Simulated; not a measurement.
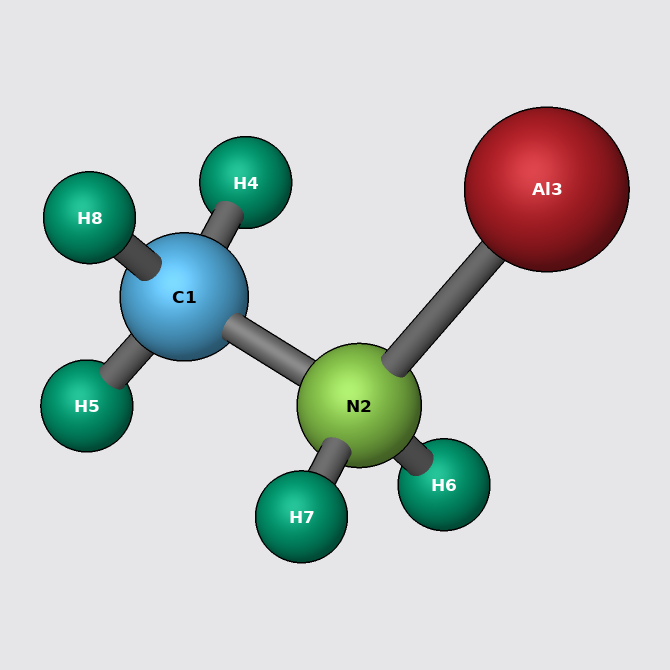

The questions are on Mulliken charges. Charge +1, singlet. The computed structure is the end point of a PBE0-D4/def2-TZVP optimisation. No frequency run is at hand to confirm it as a minimum. Properties computed with RKS PBE0-D4/def2-TZVP.

List the Mulliken charges.

```tsv
atom	value (e)
C1	−0.35
N2	−0.39
Al3	0.59
H4	0.18
H5	0.20
H6	0.29
H7	0.29
H8	0.18
```

Mulliken values depend strongly on the basis set and can even reverse the polarity of a bond.

The PBE0-D4/def2-TZVP run behind this (8 atoms in its input) took 16 s (wall time) on 2 threads of Arm Neoverse V1. The host was shared, so the time is rough. The program was a development build.
